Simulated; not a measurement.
# Short-range order in amorphous C₃Ge₄Sb₄Te₁₀

Amorphous C₃Ge₄Sb₄Te₁₀ at 6.12 g/cm³. 84 atoms were held at 1600 K for 0.7 ps with the machine-learned potential MACE-MP-0b2 and cooled to 300 K within 2.7 ps, a quench that leaves the atoms little time to order. After that cell and atoms were relaxed with PBE+D3(BJ), which took the density from 5.20 to 6.12 g/cm³. g(r) compares the number of pairs at each distance with that of a uniform spread of atoms; distances are smeared by 0.09 Å. Other pairs aren't drawn.

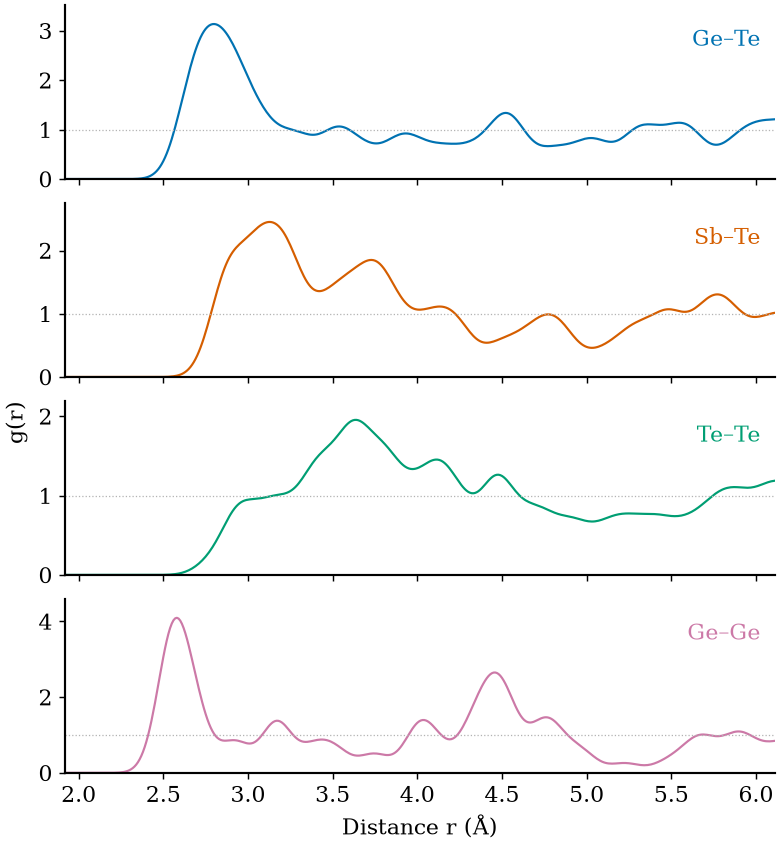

g(r) of Ge–Te peaks at 2.8 Å. The first shell has no sharp end: counted to 3.4 Å, a Ge atom has 3.1 Te neighbours on average, and 0.1 Å less or more makes that 2.9 or 3.2. g(r) of Sb–Te peaks at 3.1 Å. The first shell has no sharp end: counted to 4.0 Å, a Sb atom has 5.4 Te neighbours on average, and 0.1 Å less or more makes that 5.2 or 5.9. Beyond 6.1 Å, half the width of the box, the cell's own copies would show.

Values given without a source come from calculations.

Measured cost: 62 min on 4 threads of Arm Neoverse N1, shared host (cell relaxation, PBE+D3(BJ), Ge4Sb4Te10C3, 84 atoms, k-mesh 1×1×1, cutoff 420 eV).
